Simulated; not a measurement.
**Ga₃As: single-point calculation**

System: Ga₃As (P6₃/mmc, 8 atoms in the cell).
Method: DFT, r2SCAN, plane waves, PAW.

The structure was made by swapping elements on the sites of another compound; it need not be a known phase.

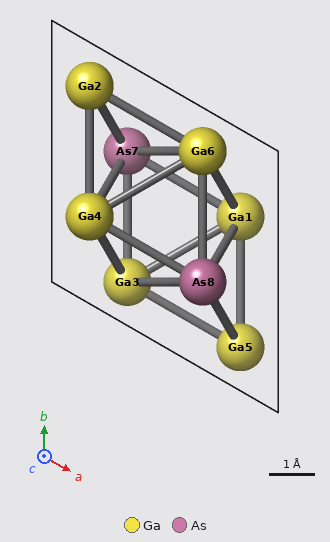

The input geometry (ball-and-stick view of the cell of the calculation, along the c axis; atoms are numbered from 1 in the order of the input). Near neighbours in the crystal (not all of them lie inside the picture): Ga has 4 As at 2.92 to 3.03 Å and 8 Ga at 2.92 to 3.04 Å; As has 12 Ga at 2.92 to 3.03 Å.

## What the run reported

| quantity | value |
| --- | --- |
| outcome | refused by the program |
| space group (tolerance 0.01 Å) | P6₃/mmc (194) |
| hardware | 1 thread of Arm Neoverse V2, 24 GiB of memory available, shared host |

## What went wrong

This input holds a deliberate fault: a value of the wrong type (`accuracy`). The program refused the input: “YAML parse error: error: line 28 column 1: unknown variant `yes please`, expected one of low, medium, high --> <input>:28:1 | 26 | eigenvalues: true 27 | stress: true 28 | accuracy: "yes please" | ^ unknown variant `yes please`, expected one of low, medium, high”

## Input
```yaml
crystal:
  lattice:
    - [5.8384763258, 0.0, 0.0]
    - [-2.9192381629, 5.0562688175, 0.0]
    - [0.0, 0.0, 5.0485356671]
  atoms:
    - { symbol: Ga, position: [0.8331099405, 0.666219881, 0.25] }
    - { symbol: Ga, position: [0.1668900595, 0.8331099405, 0.75] }
    - { symbol: Ga, position: [0.333780119, 0.1668900595, 0.25] }
    - { symbol: Ga, position: [0.1668900595, 0.333780119, 0.75] }
    - { symbol: Ga, position: [0.8331099405, 0.1668900595, 0.25] }
    - { symbol: Ga, position: [0.666219881, 0.8331099405, 0.75] }
    - { symbol: As, position: [0.3333333333, 0.6666666667, 0.25] }
    - { symbol: As, position: [0.6666666667, 0.3333333333, 0.75] }
basis:
  ecutwfc: 500
kpoints:
  mp_grid: { grid: [6, 6, 8] }
hamiltonian:
  xc: r2scan
scf:
  occupations: { method: gaussian, width: 0.1 }
  max_iter: 75
output:
  forces: true
  eigenvalues: true
  stress: true
accuracy: "yes please"
```

Run as:
```bash
dft run input.yaml --threads 1 --pin off --max-ram 3072MiB --backend cpu --events-out ev --progress --plain --runs-dir out
```

## What the program printed
```
Error: YAML parse error: error: line 28 column 1: unknown variant `yes please`, expected one of low, medium, high
  --> <input>:28:1
   |
26 |   eigenvalues: true
27 |   stress: true
28 | accuracy: "yes please"
   | ^ unknown variant `yes please`, expected one of low, medium, high
```

Cost: the run behind this (8 atoms in its input) lasted 0.02 s of wall time on one thread of Intel Xeon 6975P-C (Granite Rapids). The machine was shared, and the program was a development build.
